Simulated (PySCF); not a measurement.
Run report: C$_{4}$H$_{5}$F$_{3}$O$_{3}$, NMR shielding calculation

C$_{4}$H$_{5}$F$_{3}$O$_{3}$, SMILES COC(=O)COC(F)(F)F, computed with GIAO PBE/pcSseg-2 NMR shielding, non-relativistic, gas phase (PySCF 2.14.0).

The geometry comes from this level: PBE0-D3(BJ)/def2-SVP. Figures and captions count atoms from 1; the log counts them from 0 in places.

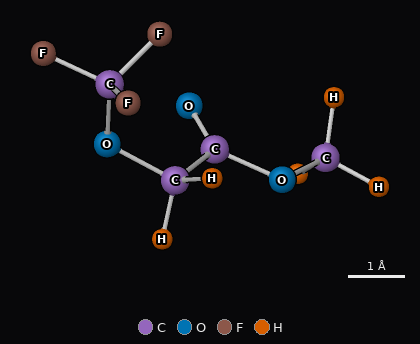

*The input geometry (ball-and-stick view, seen at a tilt).*

Bond lengths as drawn: C–C 1.52 Å, C–F 1.31 to 1.34 Å, C–H 1.10 Å and C–O 1.20 to 1.42 Å.

**Input**
```
{"job": {"kind": "nmr", "xc": "PBE", "basis": "pcSseg-2", "pop": false}, "charge": 0, "multiplicity": 1}
C      3.694597     0.020409     0.175101
O      2.500712    -0.748230     0.173689
C      1.430037    -0.158434    -0.359189
O      1.409472     0.948582    -0.811648
C      0.261146    -1.124307    -0.326020
O     -0.937284    -0.510122    -0.726181
C     -1.670712     0.049961     0.245669
F     -2.683844     0.677822    -0.309760
F     -2.151962    -0.869963     1.093006
F     -0.971867     0.911342     0.986378
H      3.998013     0.270144    -0.852185
H      4.459006    -0.598749     0.657681
H      3.552005     0.957013     0.733313
H      0.462460    -1.935034    -1.041355
H      0.179881    -1.583114     0.671823
```

The first line tells a small driver script what to run in PySCF; the rest is the geometry in Å.

Hardware: 8 threads of Intel Xeon (Sapphire Rapids), 64 GiB of memory available, shared host.

**Output**
```
coarse grid: 13960 points
cycle   1  E = -679.9165616361  dE =  1.810e+00  |g| = 1.428e+00  |ddm| = 2.698e+00
cycle   2  E = -678.5361639228  dE =  1.380e+00  |g| = 3.088e+00  |ddm| = 3.047e+00
cycle   3  E = -680.1582470004  dE = -1.622e+00  |g| = 6.877e-01  |ddm| = 2.677e+00
cycle   4  E = -680.2436399708  dE = -8.539e-02  |g| = 1.921e-01  |ddm| = 4.468e-01
cycle   5  E = -680.2485268460  dE = -4.887e-03  |g| = 8.808e-02  |ddm| = 1.183e-01
cycle   6  E = -680.2498780156  dE = -1.351e-03  |g| = 2.505e-02  |ddm| = 5.190e-02
cycle   7  E = -680.2499800320  dE = -1.020e-04  |g| = 6.051e-03  |ddm| = 1.492e-02
cycle   8  E = -680.2499868373  dE = -6.805e-06  |g| = 1.779e-03  |ddm| = 4.721e-03
final grid: 140128 points
cycle   9  E = -680.2370317523  dE = -1.723e-04  |g| = 2.300e-02  |ddm| = 6.713e-02
cycle  10  E = -680.2366935247  dE =  3.382e-04  |g| = 4.907e-02  |ddm| = 3.320e-02
cycle  11  E = -680.2371109035  dE = -4.174e-04  |g| = 9.447e-03  |ddm| = 2.575e-02
cycle  12  E = -680.2371270529  dE = -1.615e-05  |g| = 1.450e-03  |ddm| = 5.104e-03
cycle  13  E = -680.2371274015  dE = -3.485e-07  |g| = 5.100e-04  |ddm| = 9.863e-04
cycle  14  E = -680.2371274497  dE = -4.828e-08  |g| = 1.249e-04  |ddm| = 3.144e-04
cycle  15  E = -680.2371274522  dE = -2.443e-09  |g| = 4.114e-05  |ddm| = 8.836e-05
cycle  16  E = -680.2371274525  dE = -2.860e-10  |g| = 1.347e-05  |ddm| = 2.717e-05
```

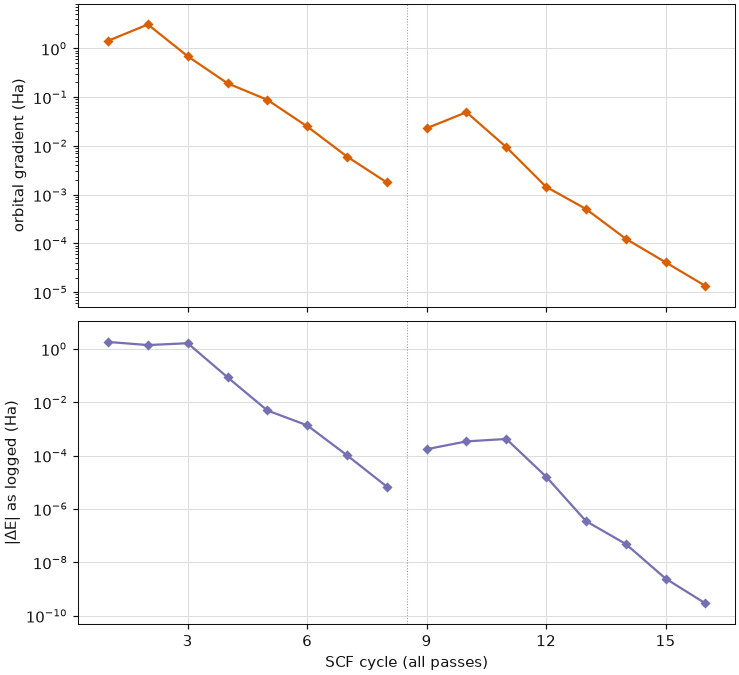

*Convergence of the self-consistent field: orbital gradient and size of the energy change against the SCF cycle. The dotted line marks the change from a coarse to the final integration grid.*

The first 8 cycles use a coarse grid, the final grid takes over at cycle 9, and the field converges after 16 cycles in all.

```
converged SCF energy = -680.2371274525

GIAO shielding tensors (ppm)
atom      isotropic    diamagn.    paramagn.     s11        s22        s33       span
  0 C      124.954     236.330    -111.376     92.423    109.433    173.006     80.582
  1 O      139.121     393.994    -254.873    -42.703    226.749    233.316    276.019
  2 C        5.039     257.434    -252.394    -92.549     48.587     59.080    151.628
  3 O      -97.338     398.484    -495.822   -383.757   -233.529    325.272    709.028
  4 C      113.254     244.215    -130.962     82.691     96.039    161.031     78.339
  5 O      212.280     392.986    -180.707    162.788    206.748    267.304    104.516
  6 C       41.217     241.916    -200.699     35.548     38.428     49.675     14.127
  7 F      236.337     466.437    -230.100    173.115    200.716    335.179    162.064
  8 F      236.527     469.739    -233.213    148.281    207.442    353.857    205.576
  9 F      234.519     474.561    -240.042    159.768    210.524    333.264    173.495
 10 H       27.490      26.795       0.695     24.053     25.242     33.175      9.122
 11 H       27.697      26.398       1.299     24.341     26.239     32.511      8.170
 12 H       27.351      28.152      -0.801     23.843     25.518     32.692      8.849
 13 H       26.928      28.913      -1.984     22.224     27.195     31.366      9.142
 14 H       26.621      31.748      -5.127     22.211     26.488     31.165      8.954
```

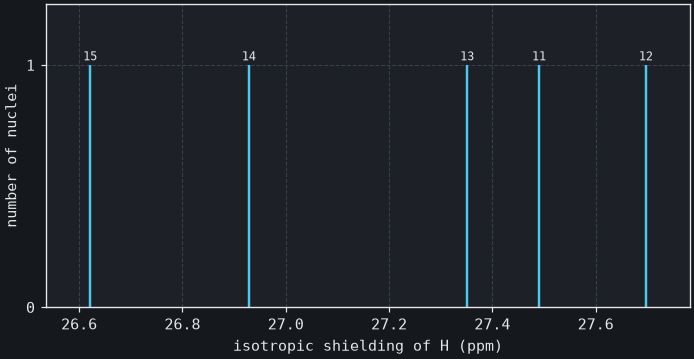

*Isotropic shieldings of the hydrogen nuclei in this fixed geometry, labelled by atom number; shielding grows to the right, so chemical shift grows to the left.*

The least shielded is H15 (26.6 ppm), the most shielded H12 (27.7 ppm).

**Results in brief**

```json
{"quantity": "outcome", "value": "converged"}
{"quantity": "total energy", "value": "−680.237127 hartree"}
{"quantity": "HOMO", "value": "−6.83 eV"}
{"quantity": "LUMO", "value": "−1.31 eV"}
{"quantity": "dipole moment", "value": "3.66 D"}
{"quantity": "isotropic shielding, C", "value": "5.0 to 125.0 ppm"}
{"quantity": "isotropic shielding, O", "value": "−97.3 to 212.3 ppm"}
{"quantity": "isotropic shielding, F", "value": "234.5 to 236.5 ppm"}
{"quantity": "isotropic shielding, H", "value": "26.6 to 27.7 ppm"}
{"quantity": "wall time", "value": "46 s (CPU time 3 min)"}
{"quantity": "peak memory", "value": "5.4 GiB"}
```
